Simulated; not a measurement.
**Run report: HF, geometry relaxation**

The run: geometry relaxation of HF (molecule in a box, 2 atoms in the cell). Method and program: DFT PBE+D3(BJ), scalar-relativistic, plane waves, PAW, no spin polarisation.

It belongs to a series of runs on one base structure; here: gas reference in a box. Figures and captions count atoms from 1; the log counts them from 0 in places.

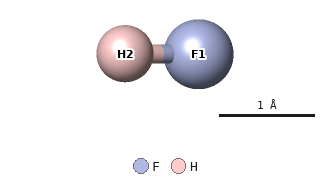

Figure 1. The starting structure (ball-and-stick view of the molecule without its box, seen at an oblique angle; atoms are numbered from 1 in the order of the input).

The input
```yaml
crystal:
  lattice:
    - [14.0, 0.0, 0.0]
    - [0.0, 14.5, 0.0]
    - [0.0, 0.0, 15.0]
  atoms:
    - { symbol: F, position: [0.4741776121, 0.4994906331, 0.482257789] }
    - { symbol: H, position: [0.5258223879, 0.5005093669, 0.517742211] }
  symmetry: { detect: false }
basis:
  ecutwfc: 420
kpoints:
  mp_grid: { grid: [1, 1, 1] }
hamiltonian:
  xc: pbe
  dispersion: d3bj
scf:
  occupations: { method: gaussian, width: 0.005 }
output:
  forces: true
  eigenvalues: true
relax:
  adjacent_minimum: "off"
  f_tol: 0.01
  max_steps: 120
```

Machine: 4 threads of Arm Neoverse V1, 24 GiB of memory available, shared host.

Run as:
```bash
dft run input.yaml --threads 4 --pin off --max-ram 11264MiB --backend cpu --events-out ev --progress --plain --runs-dir out
```

The program's output
```
Engine: dft, aarch64-unknown-linux-gnu
Pseudopotentials: kind: paw
Pseudopotential: F, paw, valence charge 7, recommended cutoff 420 eV (normal), F.paw
Pseudopotential: H, paw, valence charge 1, recommended cutoff 420 eV (normal), H.paw
Functional definition: PBE
  parameter kappa = 0.804
  parameter beta = 0.06672455060314922
  exchange = pbe_x(kappa = kappa, mu = beta*pi^2/3)
  correlation = pbe_c(beta = beta)
Crystal: 2 atoms, lattice volume = 3045.000 Å³
Basis set: ecut = 420 eV, 59533 PW (Γ), exchange–correlation on 192×200×216 points (8 copies of the dense FFT grid, shifted against one another)
Bands: 8, of which v1, the nominal top of the filled ones, is band 4 counted from 1 (3 counted from 0)
Symmetry: 1 space group operations
k-points: 1
Non-local potential: F, projectors of the file, l = 0: 2, l = 1: 2, l = 2: 1
Non-local potential: H, projectors of the file, l = 0: 2, l = 1: 1
PAW form: soft (Blöchl's): semilocal exchange-correlation on the pseudo side does not see the compensation charge
PAW one-centre angular grid: F, 110 points (default); XC on 64 Gauss nodes
PAW one-centre angular grid: H, 110 points (default); XC on 64 Gauss nodes
Initial density: superposition of atomic densities (neutral atoms: chi_scale 0, normalization atom), corrected by the library's trained network
Initial wavefunctions: pseudopotential atomic-orbital guess
Functional: x = pbe(κ = 0.804, μ = 0.2195149727645171), c = pbe(β = 0.06672455060314922)
SCF iter   1: F=—  HF=-824.169989 eV  |F-HF|=—  |Δ(HF+E_count)|=         —  Δρ=5.06e-4  dr2=1.18e-2  ethr=1.77e-3  ⟨swp⟩=7.0  Hψ=90  notcnv=0
preconditioner: auto → Resta (q_TF=auto, 1.013 Å⁻¹)  ε∞=1.0  [insulator: Δε(μ)=8.833 eV  Ē_g=10.985 eV  σ=0.005 eV  W_gap=1.00  n_scr=56 (ndim 8)  ℏωp=1.6 eV  f_vac=0.971  D(μ)=0.00/eV (n_scr^D=0)  ε∞_Penn≈1.0  vacuum switching on, ρ_ref=8.8e-3 e/Å³]
SCF iter   2: F=—  HF=-824.170004 eV  |F-HF|=—  |Δ(HF+E_count)|=   1.47e-5  Δρ=2.71e-4  dr2=1.65e-3  ethr=1.48e-4  ⟨swp⟩=3.0  Hψ=25  notcnv=0
SCF iter   3: F=—  HF=-824.170593 eV  |F-HF|=—  |Δ(HF+E_count)|=   5.89e-4  Δρ=1.16e-4  dr2=3.72e-4  ethr=2.06e-5  ⟨swp⟩=5.0  Hψ=25  notcnv=0
SCF iter   4: F=—  HF=-824.170943 eV  |F-HF|=—  |Δ(HF+E_count)|=   3.50e-4  Δρ=1.98e-5  dr2=1.11e-5  ethr=4.65e-6  ⟨swp⟩=8.0  Hψ=31  notcnv=0
iter 5 did not close the SCF: its close was put off for the readings that it lacked (scf_convergence_deferred on its scf_iter line)
SCF iter   5: F=-824.171026 eV  HF=-824.171024 eV  |F-HF|=2.33e-6  |Δ(HF+E_count)|=   8.04e-5  Δρ=3.38e-6  dr2=2.39e-7  ethr=1.39e-7  ⟨swp⟩=9.0  Hψ=34  notcnv=0
iter 6 did not close the SCF: its close was put off until two iterations running show no level that it waits for move by more than its bar (scf_convergence_deferred on its scf_iter line)
SCF iter   6: F=-824.171027 eV  HF=-824.171027 eV  |F-HF|=4.17e-8  |Δ(HF+E_count)|=   3.59e-6  Δρ=6.16e-7  dr2=3.02e-9  ethr=2.99e-9  ⟨swp⟩=8.0  Hψ=84  notcnv=0
iter 7 did not close the SCF: its close was put off until two iterations running show no level that it waits for move by more than its bar (scf_convergence_deferred on its scf_iter line)
SCF iter   7: F=-824.171027 eV  HF=-824.171027 eV  |F-HF|=1.13e-9  |Δ(HF+E_count)|=   4.09e-8  Δρ=1.12e-7  dr2=2.42e-10  ethr=3.78e-11  ⟨swp⟩=6.0  Hψ=54  notcnv=0
SCF iter   8: F=-824.171027 eV  HF=-824.171027 eV  |F-HF|=6.06e-11  |Δ(HF+E_count)|=   1.15e-9  Δρ=1.78e-8  dr2=5.39e-12  ethr=3.02e-12  ⟨swp⟩=4.0  Hψ=41  notcnv=0
SCF 1 converged in 8 iterations: F = -824.171027 eV  dr2 = 5.39e-12
  greatest PAW one-centre occupation: 0.933 electrons in one spin orbital (limit 2), on the F atom at site 0 (counted from 0), in its partial waves of l = 0
relax step   1: F+E_penalty+E_count = -824.17102741 eV  Δ(F+E_penalty+E_count) = +0.000e0 eV  max|allowed force component| = 1.700e0 eV/Å  Δτ_max = 0.0000 Å  (8 SCF iters, dr2 threshold 2.50e-6 eV, accepted)
Initial density: handed on by an earlier stage of this run
Initial wavefunctions: those handed on with the density
iter 1 solved again at ethr=6.10e-5 eV; its pass at ethr=3.10e-3 eV (dr2=4.88e-3 eV) is discarded
SCF iter   1: F=—  HF=-824.205521 eV  |F-HF|=—  |Δ(HF+E_count)|=         —  Δρ=7.40e-4  dr2=5.99e-3  ethr=6.10e-5  ⟨swp⟩=5.0  Hψ=55  notcnv=0
eigensolver tolerance schedule calibrated: the retry pair's looser diagonalisation under-reported the residual by θ = 0.19 (0.11/decade); ethr = c·dr2/N_el runs at the constant in force after the calibration composes with the one it found (an armed cap, an earlier calibration), c = 8.4e-2
preconditioner: auto → Resta (q_TF=auto, 1.013 Å⁻¹)  ε∞=1.0  [insulator: Δε(μ)=8.545 eV  Ē_g=10.805 eV  σ=0.005 eV  W_gap=1.00  n_scr=56 (ndim 8)  ℏωp=1.6 eV  f_vac=0.972  D(μ)=0.00/eV (n_scr^D=0)  ε∞_Penn≈1.0  vacuum switching on, ρ_ref=8.5e-3 e/Å³]
SCF iter   2: F=—  HF=-824.203954 eV  |F-HF|=—  |Δ(HF+E_count)|=   1.57e-3  Δρ=2.76e-4  dr2=8.32e-4  ethr=6.10e-5  ⟨swp⟩=3.0  Hψ=17  notcnv=0
SCF iter   3: F=—  HF=-824.203842 eV  |F-HF|=—  |Δ(HF+E_count)|=   1.12e-4  Δρ=1.27e-4  dr2=1.11e-4  ethr=8.77e-6  ⟨swp⟩=5.0  Hψ=20  notcnv=0
SCF iter   4: F=-824.203881 eV  HF=-824.203871 eV  |F-HF|=1.04e-5  |Δ(HF+E_count)|=   2.92e-5  Δρ=5.07e-5  dr2=1.45e-5  ethr=1.05e-6  ⟨swp⟩=8.0  Hψ=65  notcnv=0
SCF 2 converged in 4 iterations: F = -824.203881 eV  dr2 = 1.45e-5
  greatest PAW one-centre occupation: 0.932 electrons in one spin orbital (limit 2), on the F atom at site 0 (counted from 0), in its partial waves of l = 0
relax step   2: F+E_penalty+E_count = -824.20388148 eV  Δ(F+E_penalty+E_count) = -3.285e-2 eV  max|allowed force component| = 3.507e-1 eV/Å  Δτ_max = 0.0132 Å  (4 SCF iters, dr2 threshold 1.00e-4 eV, accepted)
SCF iter   1: F=—  HF=-824.205623 eV  |F-HF|=—  |Δ(HF+E_count)|=         —  Δρ=2.39e-4  dr2=5.47e-4  ethr=5.41e-5  ⟨swp⟩=3.0  Hψ=36  notcnv=0
preconditioner: auto → Resta (q_TF=auto, 1.013 Å⁻¹)  ε∞=1.0  [insulator: Δε(μ)=8.554 eV  Ē_g=10.853 eV  σ=0.005 eV  W_gap=1.00  n_scr=56 (ndim 8)  ℏωp=1.6 eV  f_vac=0.972  D(μ)=0.00/eV (n_scr^D=0)  ε∞_Penn≈1.0  vacuum switching on, ρ_ref=8.5e-3 e/Å³]
SCF iter   2: F=—  HF=-824.205512 eV  |F-HF|=—  |Δ(HF+E_count)|=   1.11e-4  Δρ=9.09e-5  dr2=6.88e-5  ethr=6.84e-6  ⟨swp⟩=3.0  Hψ=28  notcnv=0
SCF iter   3: F=—  HF=-824.205520 eV  |F-HF|=—  |Δ(HF+E_count)|=   8.26e-6  Δρ=4.40e-5  dr2=1.28e-5  ethr=8.60e-7  ⟨swp⟩=4.0  Hψ=19  notcnv=0
iter 4 did not close the SCF: its close was put off until two iterations running show no level that it waits for move by more than its bar (scf_convergence_deferred on its scf_iter line)
SCF iter   4: F=-824.205530 eV  HF=-824.205528 eV  |F-HF|=1.66e-6  |Δ(HF+E_count)|=   7.97e-6  Δρ=1.03e-5  dr2=5.51e-7  ethr=9.61e-8  ⟨swp⟩=14.0  Hψ=68  notcnv=0
iter 5 did not close the SCF: its close was put off until two iterations running show no level that it waits for move by more than its bar (scf_convergence_deferred on its scf_iter line)
SCF iter   5: F=-824.205530 eV  HF=-824.205530 eV  |F-HF|=2.52e-8  |Δ(HF+E_count)|=   1.73e-6  Δρ=8.15e-7  dr2=8.49e-9  ethr=6.89e-9  ⟨swp⟩=8.0  Hψ=59  notcnv=0
iter 6 did not close the SCF: its close was put off until two iterations running show no level that it waits for move by more than its bar (scf_convergence_deferred on its scf_iter line)
SCF iter   6: F=-824.205530 eV  HF=-824.205530 eV  |F-HF|=1.01e-9  |Δ(HF+E_count)|=   2.75e-8  Δρ=1.21e-7  dr2=1.20e-10  ethr=1.06e-10  ⟨swp⟩=7.0  Hψ=46  notcnv=0
SCF iter   7: F=-824.205530 eV  HF=-824.205530 eV  |F-HF|=5.68e-13  |Δ(HF+E_count)|=   1.04e-9  Δρ=1.52e-8  dr2=2.10e-12  ethr=1.50e-12  ⟨swp⟩=1.0  Hψ=25  notcnv=0
SCF 3 converged in 7 iterations: F = -824.205530 eV  dr2 = 2.10e-12
relax step   3: F+E_penalty+E_count = -824.20552995 eV  Δ(F+E_penalty+E_count) = -1.648e-3 eV  max|allowed force component| = 2.733e-2 eV/Å  Δτ_max = 0.0035 Å  (7 SCF iters, dr2 threshold 7.69e-6 eV, accepted)
SCF iter   1: F=—  HF=-824.205555 eV  |F-HF|=—  |Δ(HF+E_count)|=         —  Δρ=1.79e-5  dr2=3.41e-6  ethr=5.95e-7  ⟨swp⟩=4.0  Hψ=40  notcnv=0
preconditioner: auto → Resta (q_TF=auto, 1.013 Å⁻¹)  ε∞=1.0  [insulator: Δε(μ)=8.573 eV  Ē_g=10.902 eV  σ=0.005 eV  W_gap=1.00  n_scr=56 (ndim 8)  ℏωp=1.6 eV  f_vac=0.972  D(μ)=0.00/eV (n_scr^D=0)  ε∞_Penn≈1.0  vacuum switching on, ρ_ref=8.6e-3 e/Å³]
SCF iter   2: F=—  HF=-824.205540 eV  |F-HF|=—  |Δ(HF+E_count)|=   1.55e-5  Δρ=6.69e-6  dr2=4.62e-7  ethr=4.26e-8  ⟨swp⟩=3.0  Hψ=24  notcnv=0
iter 3 did not close the SCF: its close was put off until two iterations running show no level that it waits for move by more than its bar (scf_convergence_deferred on its scf_iter line)
SCF iter   3: F=-824.205540 eV  HF=-824.205540 eV  |F-HF|=1.73e-7  |Δ(HF+E_count)|=   1.36e-7  Δρ=3.14e-6  dr2=6.59e-8  ethr=1.25e-9  ⟨swp⟩=13.0  Hψ=58  notcnv=0
SCF iter   4: F=-824.205540 eV  HF=-824.205540 eV  |F-HF|=6.14e-8  |Δ(HF+E_count)|=   1.33e-7  Δρ=1.05e-6  dr2=4.92e-9  ethr=8.24e-10  ⟨swp⟩=9.0  Hψ=54  notcnv=0
SCF 4 converged in 4 iterations: F = -824.205540 eV  dr2 = 4.92e-9
relax step   4: F+E_penalty+E_count = -824.20554006 eV  Δ(F+E_penalty+E_count) = -1.012e-5 eV  max|allowed force component| = 2.219e-3 eV/Å  Δτ_max = 0.0003 Å  (4 SCF iters, accepted)
```

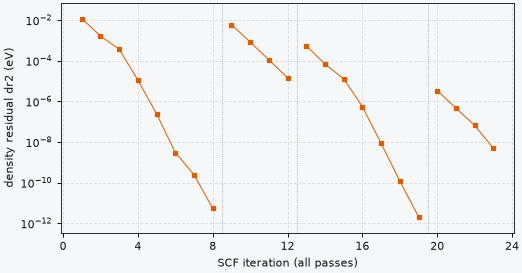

Figure 2. Convergence of the self-consistent field: density residual dr2 against the SCF iteration. The dotted lines part the SCF passes of the relaxation: geometry steps, rejected trials and re-solves on a re-selected basis. The passes take 8, 4, 7 and 4 iterations.

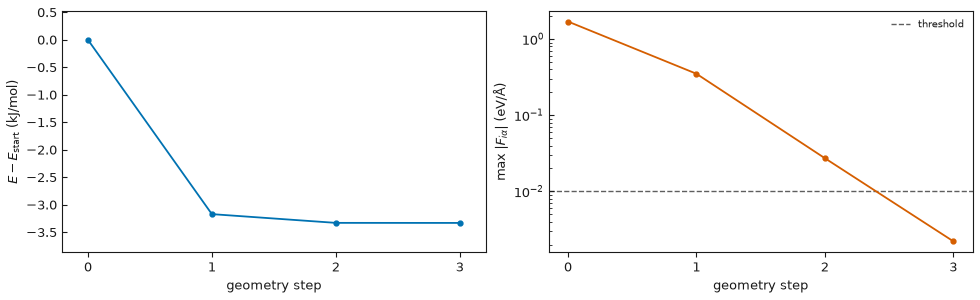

Figure 3. Progress of the relaxation, step by step (the first geometry is step 0 here and step 1 in the log).

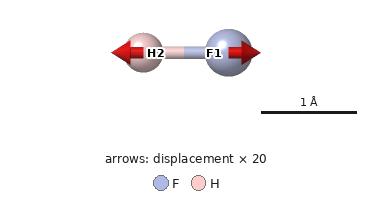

Figure 4. The starting structure with the displacements as red arrows, magnified 20 times (ball-and-stick view of the molecule without its box, seen on its broad side). The two geometries are laid on each other by the best rigid fit. The largest moves after the best rigid fit, 0.017 Å, are those of F1 and H2. By element the largest moves are F 0.017 Å, H 0.017 Å. Among the contacts that change: F1–H2 0.898 → 0.932 Å. The energy falls by 3.33 kJ/mol in 3 geometry steps. Largest force component: 1.7 eV/Å at the start, 0.0022 eV/Å at the end. (Atoms are counted from 1 in the order of the input.)

```
SCF converged after 4 iterations
Free energy (F): -824.205540 eV
Harris-Foulkes:  -824.205540 eV  (|F-HF|=6.14e-8)
Internal energy: -824.205540 eV  (E = F + TS)
E sigma→0 (E₀):  -824.205540 eV
Fermi energy:    -5.289566 eV
--- Per-component energies (eV) ---
  E_band       = -125.019229
  E_kinetic    = 218.561095
  E_local      = -1454.873223  (includes V_loc(G=0)·N_el)
  E_nonlocal   = 74.985880
  E_hartree    = 607.641691
  E_xc         = -87.541214
  E_vxc        = -112.199515  (∫ρ·V_xc dr)
  E_paw        = -201.095755  (= ΣΔE_a)
  E_vpaw       = -66.778741  (= ΣTr[D̂ρ^β])
  E_aug_tail   = 0.000804  (compensation charges beyond the density's cutoff)
  E_ewald      = 18.118270
  E_disp       = -0.003087  (pairwise vdW)
  E_smearing   = -0.000000  (= −TS)
  E_closure    = -0.000000  (closes the sum)
  Σ components = -824.205540   (vs F -824.205540, Δ=0.00e0)
--- Forces (eV/Å), atoms counted from 1 ---
  atom   1  F      0.00197680     0.00004392     0.00222846
  atom   2  H     -0.00195188    -0.00004336    -0.00220959
  max |Σ_I F_I| component: 2.49e-5 eV/Å
--- Band table (eV) ---
  k-point 0: bands = ["-29.9887", "-13.3664", "-9.5773", "-9.5772", "-1.0019", "0.1006", "0.5731", "0.6076"]
--- Relaxed structure (4 steps of the walk, 4 accepted, 0 SCFs on fresh bases) ---
  F+E_penalty+E_count = -824.20554006 eV   max|allowed force component| = 2.219e-3 eV/Å
  atoms:
    - { symbol: F, position: [0.47319559194623234, 0.4994712742950182, 0.4815855532967627] }
    - { symbol: H, position: [0.5268044080537676, 0.5005287257049819, 0.5184144467032372] }
```

Trajectory as extended XYZ (Å, eV, eV/Å), 4 frames, from step=1 to step=4
```
2
Lattice="14.0000 0.0000 0.0000 0.0000 14.5000 0.0000 0.0000 0.0000 15.0000" Properties=species:S:1:pos:R:3:forces:R:3 step=1 energy=-824.17103
F     6.6385    7.2426    7.2339   -1.6998  -0.0347  -1.2505
H     7.3615    7.2574    7.7661    1.6998   0.0347   1.2505
2
Lattice="14.0000 0.0000 0.0000 0.0000 14.5000 0.0000 0.0000 0.0000 15.0000" Properties=species:S:1:pos:R:3:forces:R:3 step=2 energy=-824.20388
F     6.6279    7.2424    7.2261   -0.3508  -0.0072  -0.2574
H     7.3721    7.2576    7.7739    0.3507   0.0072   0.2574
2
Lattice="14.0000 0.0000 0.0000 0.0000 14.5000 0.0000 0.0000 0.0000 15.0000" Properties=species:S:1:pos:R:3:forces:R:3 step=3 energy=-824.20553
F     6.6250    7.2423    7.2240   -0.0273  -0.0006  -0.0193
H     7.3750    7.2577    7.7760    0.0273   0.0006   0.0193
2
Lattice="14.0000 0.0000 0.0000 0.0000 14.5000 0.0000 0.0000 0.0000 15.0000" Properties=species:S:1:pos:R:3:forces:R:3 step=4 energy=-824.20554
F     6.6247    7.2423    7.2238    0.0020   0.0000   0.0022
H     7.3753    7.2577    7.7762   -0.0020   0.0000  -0.0022
```

Key numbers

- outcome: converged
- electrons treated: 8
- free energy: −824.2055 eV
- Fermi energy: −5.290 eV
- gap on the k-point mesh: 8.58 eV
- final volume: 3045.00 Å³
- largest force (length of the vector) at the end: 0.003 eV/Å
- wall time: 11 s (CPU time 42 s)
- peak memory: 1.3 GiB
